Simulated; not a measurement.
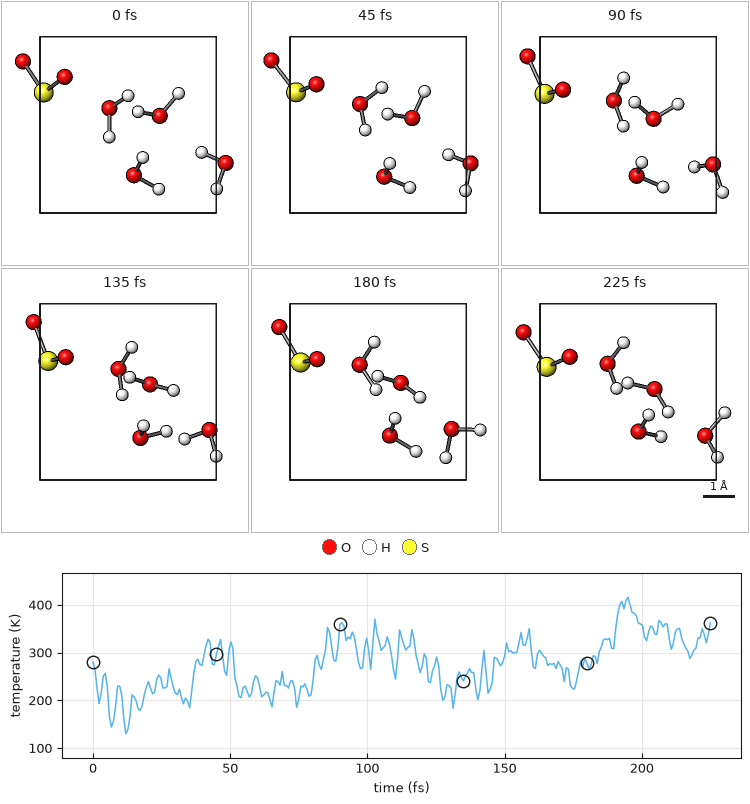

Molecular dynamics of a periodic cell with 4 H2O + 1 SO2 at 1.165 g/cm³, 225 fs long. Frames and the history of the run. The picture is a ball-and-stick view of the simulation cell, seen along the c axis. Atoms that leave the cell re-enter on the other side.

The calculation used DFT PBE-D3(BJ), scalar-relativistic, plane waves, PAW. Set-up: plane-wave cutoff 420 eV; k-point mesh 1 × 1 × 1; Fermi-Dirac smearing 0.02 eV; low-accuracy preset; Langevin thermostat (NVT); set temperature 300 K; time step 0.75 fs; friction 0.02 per fs.

### Describe the run.

In the second half of the run the atoms are, in the root-mean-square, this far from where they began (common drift taken out): H 0.84 Å, O 0.50 Å, S 0.27 Å. The heavy atoms stay within a fraction of a molecule's size of their starting places, while the hydrogen atoms travel further, as molecules turn; so short a run doesn't tell a liquid from a solid. The mean temperature in the second half is 299 K (standard deviation 48 K). The potential energy still changes at the end, so equilibrium isn't shown. The potential energy in the second half lies on average 13.7 meV per atom above the first frame.

Limits of the set-up: the program's low-accuracy preset was used; the periodic images lie only 5.8 Å apart, so the values are limited by the cell's size.

Run time: the PBE-D3(BJ) dynamics run behind this (15 atoms in its input) took 6 min on one thread of Intel Xeon at 2.7 GHz, with a peak memory of 0.34 GiB. Launch command: `dft run input.yaml --threads 1 --pin off --max-ram 3072MiB --backend cpu --events-out ev --progress --plain --runs-dir out`. The host was shared, so the time is rough. The program was a development build.
